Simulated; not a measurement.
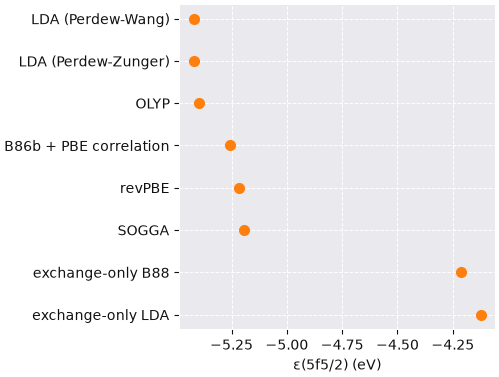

System: the neutral einsteinium atom, configuration [Rn] 5f11 7s2 (5f5/2: 6, 5f7/2: 5). All runs are Dirac and spherical, computed with the in-house radial solver. The plot shows the eigenvalue (eV) of the 5f5/2 orbital by 8 methods.

Question: Rank the methods.

Answer: The deepest is LDA (Perdew-Wang) (−5.42) and the shallowest exchange-only LDA (−4.12), a spread of 1.30 eV. In order (eV): LDA (Perdew-Wang) (−5.42), LDA (Perdew-Zunger) (−5.42), OLYP (−5.40), B86b + PBE correlation (−5.26), revPBE (−5.22), SOGGA (−5.19), exchange-only B88 (−4.21), exchange-only LDA (−4.12).

Cost: 8 timed runs behind this needed 0.25 to 0.28 s of wall time each (median 0.27 s), on one thread of Intel Xeon Platinum 8488C. The hosts were shared, so the times are rough.
